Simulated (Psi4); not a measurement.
**CH2BFN− (SMILES N#C[BH2-]F), step by step**

Aim: a structure relaxation (B3LYP/6-311G**), then vibrational wavenumbers, then the energy (SCS-MP2/aug-cc-pVDZ) of CH2BFN−. Input form: a Python script.

Program for the calculation: Psi4 1.11.

## 1. The molecule

The species is CH2BFN− (6 atoms), meant as a singlet with charge -1. As SMILES, `N#C[BH2-]F`. The coordinates come from a GFN2-xTB relaxation. The run starts from this shape.

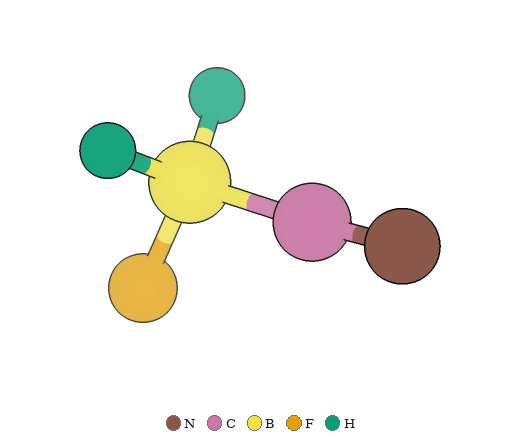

Viewed from a chosen angle; nitrogen brown, carbon pink, boron yellow, fluorine amber, hydrogen teal.

## 2. A structure relaxation at B3LYP/6-311G(d,p) (density fitting) (run 1)

Contents of ch2bfn.xyz:

```xyz
6
CH2BFN
N      0.722410    -1.937290     0.820490
C      0.334710    -0.937190     0.389970
B     -0.120860     0.456860    -0.171960
F     -1.451330     0.359680    -0.727330
H      0.651130     0.794000    -1.057090
H     -0.136070     1.263930     0.745910
```

Contents of job.py:

```python
import psi4

psi4.set_memory('1600 MB')
psi4.set_num_threads(1)
psi4.set_output_file('run.log', False)

with open('ch2bfn.xyz') as f:
    atoms = ''.join(f.readlines()[2:])
geom = psi4.geometry('-1 1\n' + atoms + '')

psi4.set_options(dict(basis='6-311G**', geom_maxiter=60))

energy_value = psi4.optimize('b3lyp')
print(f'b3lyp energy: {energy_value:.10f} Eh')
print(geom.to_string(dtype='xyz', units='Angstrom'))
```

On the command line:

```bash
python job.py
```

run.log:

```text
WARNING  [psi4.optking:38] Some dependencies such as QCElemental have not yet finished migration to pydantic v2. If issues are encountered please downgrade pydantic or upgrade QCElemental as appropriate
    			-----------------------------------------

    			 OPTKING 3.0: for geometry optimizations

    			        with contributions from

    			-----------------------------------------

		 -- Optimization Parameters --
	GEOM_MAXITER                   =              60
	ALG_GEOM_MAXITER               =              50
	PRINT                          =               1
	OPT_TYPE                       =             MIN
	STEP_TYPE                      =             RFO
	PROGRAM                        =            PSI4
	STEEPEST_DESCENT_TYPE          =         OVERLAP
	CONJUGATE_GRADIENT_TYPE        =        FLETCHER
	OPT_COORDINATES                =        INTERNAL
	RFO_FOLLOW_ROOT                =           False
	RFO_ROOT                       =               0
	ACCEPT_SYMMETRY_BREAKING       =           False
	DYNAMIC_LVL                    =               0
	DYNAMIC_LVL_MAX                =               0
	IRC_STEP_SIZE                  =             0.2
	IRC_DIRECTION                  =         FORWARD
	IRC_POINTS                     =              20
	IRC_MODE                       =          NORMAL
	IRC_CONVERGENCE                =            -0.7
	INTRAFRAG_STEP_LIMIT           =             0.5
	INTRAFRAG_STEP_LIMIT_MIN       =           0.001
	INTRAFRAG_STEP_LIMIT_MAX       =             1.0
	INTERFRAG_STEP_LIMIT           =             0.5
	INTERFRAG_STEP_LIMIT_MIN       =           0.001
	INTERFRAG_STEP_LIMIT_MAX       =             1.0
	ENSURE_BT_CONVERGENCE          =           False
	SIMPLE_STEP_SCALING            =           False
	CONSECUTIVE_BACKSTEPS          =               0
	RFO_NORMALIZATION_MAX          =             100
	RSRFO_ALPHA_MAX                =     100000000.0
	PRINT_TRAJECTORY_XYZ_FILE      =           False
	WRITE_TRAJECTORY               =           False
	FROZEN_DISTANCE                =
	FROZEN_BEND                    =
gradient() will perform analytic gradient computation.

   => Loading Basis Set <=

    Name: 6-311G**
    Role: ORBITAL
    Keyword: BASIS

         ---------------------------------------------------------
                                   SCF
                              RKS Reference
                        1 Threads,   1525 MiB Core
         ---------------------------------------------------------

  ==> Geometry <==

    Molecular point group: c1
    Full point group: C1

    Geometry (in Angstrom), charge = -1, multiplicity = 1:

       Center              X                  Y                   Z               Mass
    ------------   -----------------  -----------------  -----------------  -----------------
         N            0.968021619029    -1.516150807365     0.818005985942    14.003074004430
         C            0.580321619029    -0.516050807365     0.387485985942    12.000000000000
         B            0.124751619029     0.877999192635    -0.174444014058    11.009305360000
         F           -1.205718380971     0.780819192635    -0.729814014058    18.998403162730
         H            0.896741619029     1.215139192635    -1.059574014058     1.007825032230
         H            0.109541619029     1.685069192635     0.743425985942     1.007825032230

  Running in c1 symmetry.

  Rotational constants: A =      1.12936  B =      0.14529  C =      0.13291 [cm^-1]
  Rotational constants: A =  33857.50977  B =   4355.60187  C =   3984.60312 [MHz]
  Nuclear repulsion =   87.630670084600951

  Charge       = -1
  Multiplicity = 1
  Electrons    = 30
  Nalpha       = 15
  Nbeta        = 15

  ==> Algorithm <==

  SCF Algorithm Type is DF.
  DIIS enabled.
  MOM disabled.
  Fractional occupation disabled.
  Guess Type is SAD.
  Energy threshold   = 1.00e-08
  Density threshold  = 1.00e-08
  Integral threshold = 1.00e-12

  ==> Primary Basis <==

  Basis Set: 6-311G**
    Blend: 6-311G**
    Number of shells: 40
    Number of basis functions: 84
    Number of Cartesian functions: 88
    Spherical Harmonics?: true
    Max angular momentum: 2

  ==> DFT Potential <==

   => LibXC <=

    Version 7.1.2

   => Composite Functional: B3LYP <=

    B3LYP Hyb-GGA Exchange-Correlation Functional

    Deriv               =              1
    GGA                 =           TRUE
    Meta                =          FALSE

    Exchange Hybrid     =           TRUE
    MP2 Hybrid          =          FALSE

   => Exchange Functionals <=

    0.0800   Slater exchange
    0.7200         Becke 88

   => Exact (HF) Exchange <=

    0.2000               HF

   => Correlation Functionals <=

    0.1900   Vosko, Wilk & Nusair (VWN5_RPA)
    0.8100   Lee, Yang & Parr

   => LibXC Density Thresholds  <==

    XC_HYB_GGA_XC_B3LYP:  1.00E-15

   => Molecular Quadrature <=

    Radial Scheme          =       TREUTLER
    Pruning Scheme         =           NONE
    Nuclear Scheme         =       TREUTLER

    Blocking Scheme        =         OCTREE
    BS radius alpha        =              1
    Pruning alpha          =              1
    Radial Points          =             75
    Spherical Points       =            302
    Total Points           =         130132
    Total Blocks           =           1056
    Max Points             =            255
    Max Functions          =             84
    Weights Tolerance      =       1.00E-15

   => Loading Basis Set <=

[... 47 lines left out ...]
	Measures of convergence in internal coordinates in au.
[... 6 lines left out ...]
	  Convergence Criteria     1.00e-06 *    3.00e-04 *             o    1.20e-03 *             o~
[... 51 lines left out ...]
	                                 ==> Convergence Check <==
[... 6 lines left out ...]
	   Step    Total Energy     Delta E     Max Force     RMS Force      Max Disp      RMS Disp
[... 42 lines left out ...]
	Current energy:      -218.9205788098
[... 49 lines left out ...]
INFO     [psi4.optking.convcheck:76] Performing convergence check.
[... 3 lines left out ...]
	Measures of convergence in internal coordinates in au.
[... 6 lines left out ...]
	  Convergence Criteria     1.00e-06 *    3.00e-04 *             o    1.20e-03 *             o
[... 21 lines left out ...]
	Current energy:      -218.9205936796
[... 34 lines left out ...]
	Measures of convergence in internal coordinates in au.
[... 6 lines left out ...]
	  Convergence Criteria     1.00e-06 *    3.00e-04 *             o    1.20e-03 *             o
[... 51 lines left out ...]
	                                 ==> Convergence Check <==
[... 6 lines left out ...]
	   Step    Total Energy     Delta E     Max Force     RMS Force      Max Disp      RMS Disp
[... 6 lines left out ...]
	                      ===> Final Convergence Report <===
[... 23 lines left out ...]
	 Step         Total Energy             Delta E       MAX Force       RMS Force        MAX Disp        RMS Disp   ~
[... 29 lines left out ...]
	Measures of convergence in internal coordinates in au.
[... 6 lines left out ...]
	  Convergence Criteria     1.00e-06 *    3.00e-04 *             o    1.20e-03 *             o
[... 203 lines left out ...]
                           Total Energy        Delta E     RMS |[F,P]|
[... 2 lines left out ...]
   @DF-RKS iter   1:  -218.92059080485100    1.28779e-03   3.06470e-05 DIIS
[... 1 line left out ...]
   @DF-RKS iter   3:  -218.92059352470179   -5.26990e-06   6.99494e-06 DIIS
[... 1 line left out ...]
   @DF-RKS iter   5:  -218.92059367794573   -8.37072e-08   7.52366e-07 DIIS
[... 1 line left out ...]
   @DF-RKS iter   7:  -218.92059367955608   -9.19727e-11   3.33943e-08 DIIS
[... 1 line left out ...]
  Energy and wave function converged.
[... 31 lines left out ...]
  @DF-RKS Final Energy:  -218.92059367955966
[... 4 lines left out ...]
    One-Electron Energy =                -478.4629015129842742
[... 1 line left out ...]
    DFT Exchange-Correlation Energy =     -22.5279536082565777
[... 1 line left out ...]
    VV10 Nonlocal Energy =                  0.0000000000000000
[... 15 lines left out ...]
 Dipole X            :         -2.4369830            2.0368299           -0.4001532
[... 1 line left out ...]
 Dipole Z            :         -0.7549124            0.5866180           -0.1682943
[... 159 lines left out ...]
	                                 ==> Convergence Check <==
[... 6 lines left out ...]
	   Step    Total Energy     Delta E     Max Force     RMS Force      Max Disp      RMS Disp
[... 142 lines left out ...]
    Weights Tolerance      =       1.00E-15
[... 64 lines left out ...]
   @DF-RKS iter   0:  -218.92086017460440   -2.18921e+02   4.37610e-05
[... 1 line left out ...]
   @DF-RKS iter   2:  -218.92059432223519    1.05832e-07   1.09884e-05 DIIS
[... 1 line left out ...]
   @DF-RKS iter   4:  -218.92059457459715   -3.31681e-11   1.19743e-06 DIIS
[... 1 line left out ...]
   @DF-RKS iter   6:  -218.92059457893137   -1.26818e-10   4.97158e-08 DIIS
[... 1 line left out ...]
  Energy and wave function converged.
[... 31 lines left out ...]
  @DF-RKS Final Energy:  -218.92059457893990
[... 4 lines left out ...]
    One-Electron Energy =                -478.4811718654897277
[... 1 line left out ...]
    DFT Exchange-Correlation Energy =     -22.5280580544902023
[... 1 line left out ...]
    VV10 Nonlocal Energy =                  0.0000000000000000
[... 15 lines left out ...]
 Dipole X            :         -2.4373743            2.0362974           -0.4010769
[... 1 line left out ...]
 Dipole Z            :         -0.7550781            0.5862867           -0.1687914
[... 2 lines left out ...]
 ------------------------------------------------------------------------------------

	total time  =          1 seconds =       0.02 minutes

         ------------------------------------------------------------
                                   SCF GRAD
         ------------------------------------------------------------

  ==> Geometry <==

    Molecular point group: c1
    Full point group: C1

    Geometry (in Angstrom), charge = -1, multiplicity = 1:

       Center              X                  Y                   Z               Mass
    ------------   -----------------  -----------------  -----------------  -----------------
         N            0.982294429651    -1.529974833820     0.827653865319    14.003074004430
         C            0.597802261922    -0.523671628725     0.397408157210    12.000000000000
         B            0.107968068177     0.901777336422    -0.187879878855    11.009305360000
         F           -1.220248972452     0.780088174850    -0.736058996820    18.998403162730
         H            0.920454616774     1.234652703889    -1.049598477402     1.007825032230
         H            0.136633405641     1.702403393412     0.745752400577     1.007825032230

  Nuclear repulsion =   86.786318696241295

  ==> Basis Set <==

  Basis Set: 6-311G**
    Blend: 6-311G**
    Number of shells: 40
    Number of basis functions: 84
    Number of Cartesian functions: 88
    Spherical Harmonics?: true
    Max angular momentum: 2

  ==> DFJKGrad: Density-Fitted SCF Gradients <==

    Gradient:                    1
    J tasked:                  Yes
    K tasked:                  Yes
    wK tasked:                  No
    Integrals threads:           1
    Memory [MiB]:             1144
    Schwarz Cutoff:          1E-12
    Fitting Condition:       1E-10

   => Auxiliary Basis Set <=

  Basis Set: (6-311G** AUX)
    Blend: CC-PVTZ-JKFIT
    Number of shells: 120
    Number of basis functions: 376
    Number of Cartesian functions: 454
    Spherical Harmonics?: true
    Max angular momentum: 4

  ==> DFT Potential <==

   => LibXC <=

    Version 7.1.2

   => Composite Functional: B3LYP <=

    B3LYP Hyb-GGA Exchange-Correlation Functional

    Deriv               =              1
    GGA                 =           TRUE
    Meta                =          FALSE

    Exchange Hybrid     =           TRUE
    MP2 Hybrid          =          FALSE

   => Exchange Functionals <=

    0.0800   Slater exchange
    0.7200         Becke 88

   => Exact (HF) Exchange <=

    0.2000               HF

   => Correlation Functionals <=

    0.1900   Vosko, Wilk & Nusair (VWN5_RPA)
    0.8100   Lee, Yang & Parr

   => LibXC Density Thresholds  <==

    XC_HYB_GGA_XC_B3LYP:  1.00E-15

   => Molecular Quadrature <=

    Radial Scheme          =       TREUTLER
    Pruning Scheme         =           NONE
    Nuclear Scheme         =       TREUTLER

    Blocking Scheme        =         OCTREE
    BS radius alpha        =              1
    Pruning alpha          =              1
    Radial Points          =             75
    Spherical Points       =            302
    Total Points           =         130165
    Total Blocks           =           1047
    Max Points             =            256
    Max Functions          =             84
    Weights Tolerance      =       1.00E-15

  -Total Gradient:
     Atom            X                  Y                   Z
    ------   -----------------  -----------------  -----------------
       1        0.000026042498     0.000067655698    -0.000001297844
       2       -0.000193457217    -0.000142284406    -0.000055279186
       3        0.000096734625     0.000166199871     0.000002606311
       4        0.000014202211     0.000062311643    -0.000010109637
       5       -0.000001111743     0.000008820969     0.000022806100
       6        0.000017056419    -0.000002878887    -0.000018066003

	total time  =          1 seconds =       0.02 minutes

    			-----------------------------------------

    			 OPTKING 3.0: for geometry optimizations

    			        with contributions from

    			-----------------------------------------

	                            ===> Fragment 1 <==

	 Z (Atomic Numbers)          Masses                          Geom
	       7.000000            14.003074          1.85626745 -2.89123341  1.56403913
	       6.000000            12.000000          1.12968255 -0.98959596  0.75099258
	       5.000000            11.009305          0.20403008  1.70411219 -0.35504152
	       9.000000            18.998403         -2.30593636  1.47415300 -1.39094992
	       1.000000             1.007825          1.73940714  2.33315547 -1.98345366
	       1.000000             1.007825          0.25819972  3.21707617  1.40926779

	 - Coordinate -           - BOHR/RAD -       - ANG/DEG -
	 R(1,2)           =         2.192076           1.159996
	 R(2,3)           =         3.055521           1.616912
	 R(3,4)           =         2.725054           1.442036
[... 9 lines of this table left out ...]
	 B(5,3,6)         =         1.917812         109.882538

	        --- Internal Coordinate Step in ANG or DEG, aJ/ANG or AJ/DEG ---
	-------------------------------------------------------------------------------
	           Coordinate      Previous         Force          Change          New
	           ----------      --------        ------          ------        ------
	               R(1,2)       1.16000        0.00017        0.00000       1.16000
	               R(2,3)       1.61691       -0.00042       -0.00011       1.61680
	               R(3,4)       1.44204        0.00006       -0.00013       1.44191
[... 9 lines of this table left out ...]
	             B(5,3,6)     109.88254       -0.00000       -0.00412     109.87842
	-------------------------------------------------------------------------------

	                                 ==> Convergence Check <==

	Measures of convergence in internal coordinates in au.

	Criteria marked as inactive (o), active & met (*), and active & unmet ( ).

	----------------------------------------------------------------------------------------------
	   Step    Total Energy     Delta E     Max Force     RMS Force      Max Disp      RMS Disp
	----------------------------------------------------------------------------------------------
	  Convergence Criteria     1.00e-06 *    3.00e-04 *             o    1.20e-03 *             o
	----------------------------------------------------------------------------------------------
	     5    -218.92059458   -8.99e-07 *    2.55e-04 *    7.42e-05 o    1.82e-03      5.26e-04 o  ~
	----------------------------------------------------------------------------------------------

Next Geometry in Ang
	Fragment 1 (Ang)

	    N   0.9816477986  -1.5302684466   0.8274234307
	    C   0.5984612571  -0.5232783267   0.3976100755
	    B   0.1079725718   0.9017409934  -0.1878626494
	    F  -1.2201311956   0.7797201866  -0.7359116689
	    H   0.9204203134   1.2347717211  -1.0497236921
	    H   0.1365330644   1.7025890181   0.7457415741

    Final optimized geometry and variables:
    Molecular point group: c1
    Full point group: C1

    Geometry (in Angstrom), charge = -1, multiplicity = 1:

    N            0.982294429651    -1.529974833820     0.827653865319
    C            0.597802261922    -0.523671628725     0.397408157210
    B            0.107968068177     0.901777336422    -0.187879878855
    F           -1.220248972452     0.780088174850    -0.736058996820
    H            0.920454616774     1.234652703889    -1.049598477402
    H            0.136633405641     1.702403393412     0.745752400577
```

The script printed:

```text
Optimizer: Optimization complete!
b3lyp energy: -218.9205945789 Eh
6
-1 1 BCFH2N
N                     0.982294429651    -1.529974833820     0.827653865319
C                     0.597802261922    -0.523671628725     0.397408157210
B                     0.107968068177     0.901777336422    -0.187879878855
F                    -1.220248972452     0.780088174850    -0.736058996820
H                     0.920454616774     1.234652703889    -1.049598477402
H                     0.136633405641     1.702403393412     0.745752400577
```

Run time: 13 s. Hardware: 1 thread of AMD EPYC 9R45 (Zen 5), shared host; peak memory 0.53 GiB.

The path in brief:

```
step  energy from the first frame kept (eV)  largest force (eV/Å)
   0                                 0.0000                0.9717
   1                                -0.0304                0.3674
   2                                -0.0328                0.1382
   3                                -0.0332                0.0292
   4                                -0.0333                0.0127
```

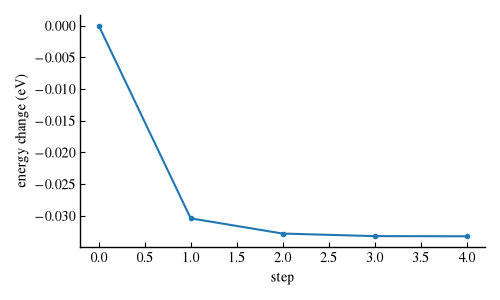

Energy along the run.

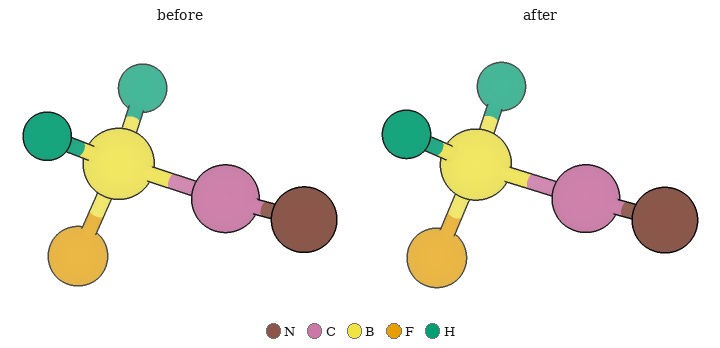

Before and after, at one scale.

After the run. Bond lengths: N1–C2 1.160 Å, C2–B3 1.617 Å, B3–F4 1.442 Å, B3–H5 1.230 Å, B3–H6 1.230 Å. Angles: N1–C2–B3 178.1°, C2–B3–F4 110.0°, C2–B3–H5 107.0°, C2–B3–H6 107.0°, F4–B3–H5 111.4°, F4–B3–H6 111.4°, H5–B3–H6 109.9°.

(Part 1 of 2 ends here.)
